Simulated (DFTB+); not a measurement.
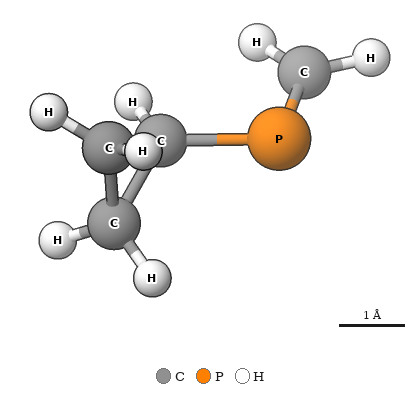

Fig. 1: The structure as given in the input (ball-and-stick view, seen at a tilt). Bond lengths as drawn: C–C 1.49 to 1.51 Å, C–H 1.08 Å and C–P 1.66 to 1.84 Å.

Excited-state calculation, with input and output: C₄H₇P

System: C₄H₇P, SMILES C=PC1CC1.
Method: DFTB2, R-SCC (DFTB+ 25.1).

The geometry comes from this level: GFN2-xTB.

### Input (dftb_in.hsd)
```
Geometry = GenFormat {
  <<< "start.gen"
}
Hamiltonian = DFTB {
  SCC = Yes
  SlaterKosterFiles = Type2FileNames {
    Prefix = "slakos/"
    Separator = ""
    Suffix = ".spl"
    LowerCaseTypeName = Yes
  }
  MaxAngularMomentum {
    C = "p"
    P = "d"
    H = "s"
  }
  Charge = 0
  SCCTolerance = 1e-08
}
ExcitedState {
  Casida {
    NrOfExcitations = 20
    Symmetry = Singlet
    Diagonaliser = Stratmann {}
  }
}
Options {
  WriteResultsTag = Yes
}
InputVersion = 25.1
```

### File start.gen
```
12 C
C P H
   1  1     -0.202370      2.493610      0.386430
   2  2      0.729130      1.343250     -0.369480
   3  1     -0.160580     -0.196710      0.089480
   4  1      0.642710     -1.449970      0.321660
   5  1     -0.194070     -1.329450     -0.903460
   6  3     -1.081700      2.269680      0.967120
   7  3      0.064980      3.533400      0.305730
   8  3     -1.042060     -0.054890      0.705880
   9  3      1.715950     -1.392760      0.212110
  10  3      0.320750     -2.115740      1.108570
  11  3      0.308100     -1.189030     -1.849590
  12  3     -1.100830     -1.911390     -0.974440
```

Run on 1 thread of AMD EPYC (Zen 3), 32 GiB of memory available, shared host.

Command:
```bash
dftb+ > run.log
```

### Output
```
|  DFTB+ development version (commit: a23bfb2)

Reading input file 'dftb_in.hsd'
Parser version: 14

--------------------------------------------------------------------------------
Reading SK-files:
./slakos/cc.spl
./slakos/cp.spl
./slakos/ch.spl
./slakos/pp.spl
./slakos/ph.spl
./slakos/hh.spl
Done.

Processed input in HSD format written to 'dftb_pin.hsd'

Starting initialization...
--------------------------------------------------------------------------------
OpenMP threads:              1
Chosen random seed:          73974455
Current stacksize:           unlimited
Mode:                        Static calculation
Self consistent charges:     Yes
SCC-tolerance:                 0.100000E-07
Max. scc iterations:                    100
Shell resolved Hubbard:      No
Spin polarisation:           No
Nr. of up electrons:            14.000000
Nr. of down electrons:          14.000000
Periodic boundaries:         No
Electronic solver:           Relatively robust
Casida solver:               Stratmann, SubSpace:   20
Mixer:                       Broyden mixer
Mixing parameter:                  0.200000
Nr. of chrg. vec. in memory:            100
Max. SCC-cycles:                        100
Electronic temperature:              0.100000E-07 H      0.272114E-06 eV
Initial charges:             Set automatically (system chrg:   0.000E+00)
Included shells:             C:  s, p
                             P:  s, p, d
                             H:  s
Extra options:
                             Mulliken analysis

--------------------------------------------------------------------------------

***  Geometry step: 0

 iSCC Total electronic   Diff electronic      SCC error
    1   -0.11451219E+02    0.00000000E+00    0.38688217E+00
    2   -0.11453478E+02   -0.11451219E+02    0.25370065E+00
    3   -0.11455282E+02   -0.22594971E-02    0.31480708E-01
    4   -0.11455351E+02   -0.18040689E-02    0.11168219E-01
    5   -0.11455354E+02   -0.68632887E-04    0.26641897E-02
    6   -0.11455354E+02   -0.28811379E-05    0.50389742E-03
    7   -0.11455354E+02   -0.13459143E-06    0.60273975E-04
    8   -0.11455354E+02   -0.26556194E-07    0.15899313E-04
    9   -0.11455354E+02   -0.36981262E-09    0.54281007E-05
   10   -0.11455354E+02   -0.22767566E-10    0.22993221E-06
   11   -0.11455354E+02   -0.46753712E-11    0.11704183E-06
   12   -0.11455354E+02    0.00000000E+00    0.55216927E-08

>> Stratmann diagonalisation of response matrix
   Total dimension of A+B:    252 inital subspace:    252
>> Stratmann converged

Total Energy:                      -11.2316743552 H         -305.6294 eV
Extrapolated to 0K:                -11.2316743552 H         -305.6294 eV
Total Mermin free energy:          -11.2316743552 H         -305.6294 eV
Force related energy:              -11.2316743552 H         -305.6294 eV

--------------------------------------------------------------------------------
--------------------------------------------------------------------------------
SCC                                    +       0.01 ( 21.3%)       0.02 ( 35.3%)
Post-SCC processing                    +       0.04 ( 75.3%)       0.04 ( 61.8%)
--------------------------------------------------------------------------------
Missing                                +       0.00 (  3.4%)       0.00 (  2.9%)
Total                                  =       0.06 (100.0%)       0.07 (100.0%)
--------------------------------------------------------------------------------
```

### File band.out
```
 KPT            1  SPIN            1  KWEIGHT    1.0000000000000000
     1    -18.7465  2.00000
     2    -16.5018  2.00000
     3    -13.7395  2.00000
     4    -13.7226  2.00000
     5    -12.1190  2.00000
     6    -10.6082  2.00000
     7     -9.9637  2.00000
     8     -9.0225  2.00000
     9     -8.3984  2.00000
    10     -8.2243  2.00000
    11     -7.8407  2.00000
    12     -7.4105  2.00000
    13     -6.5267  2.00000
    14     -6.3206  2.00000
    15     -2.9689  0.00000
    16     -0.8730  0.00000
    17      0.2615  0.00000
    18      1.1493  0.00000
    19      1.7940  0.00000
    20      4.2300  0.00000
    21      4.8673  0.00000
    22      7.5646  0.00000
    23     12.2299  0.00000
    24     12.3045  0.00000
    25     12.7896  0.00000
    26     13.2544  0.00000
    27     13.4114  0.00000
    28     13.5500  0.00000
    29     15.3159  0.00000
    30     15.4592  0.00000
    31     15.5551  0.00000
    32     30.0463  0.00000
```

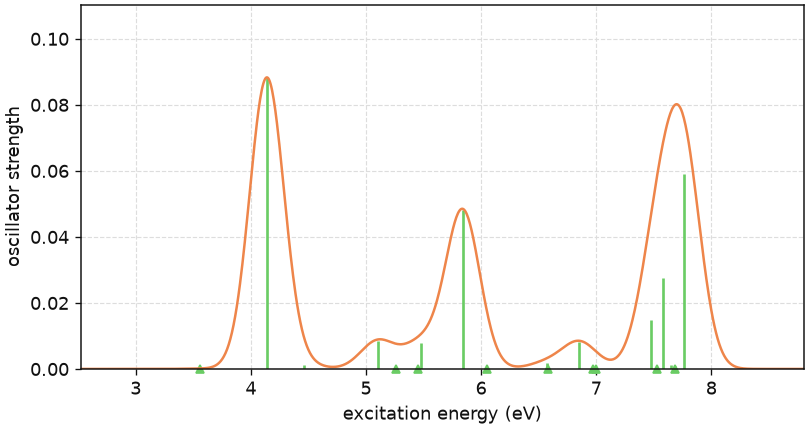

Fig. 2: Computed excitations as sticks (degenerate states added up, dark ones marked on the axis), with a Gaussian envelope of 0.35 eV full width at half maximum, scaled to the tallest. Of the 20 states the lowest lies at 3.56 eV (f = 0.000); the strongest line is at 4.14 eV, or 300 nm (f = 0.088).

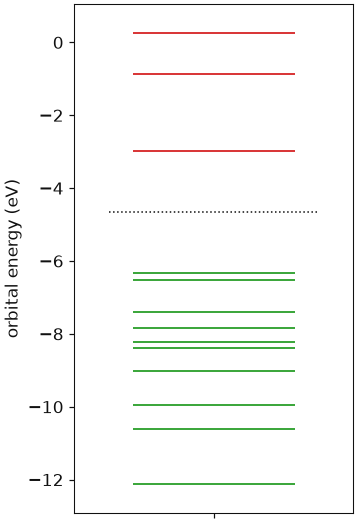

Fig. 3: Orbital energies near the frontier; the dotted line parts filled from empty levels, and levels within 0.02 eV of each other stand side by side. Highest filled −6.32 eV, lowest empty −2.97 eV, 3.35 eV apart.

### Key numbers

```json
{"quantity": "outcome", "value": "converged"}
{"quantity": "Mermin free energy", "value": "−11.231674 hartree"}
{"quantity": "basis functions", "value": "32"}
{"quantity": "HOMO", "value": "−6.32 eV"}
{"quantity": "LUMO", "value": "−2.97 eV"}
{"quantity": "dipole moment", "value": "0.88 D"}
{"quantity": "lowest excitation", "value": "3.56 eV"}
{"quantity": "peak memory", "value": "0.071 GiB"}
```

Settings chosen away from the usual ones: roots.

Cost: the DFTB+ run behind this (12 atoms in its input) took 0.16 s of wall time on one thread of AMD EPYC 7R43 (Zen 3). The machine was shared with other jobs, which can slow a run.
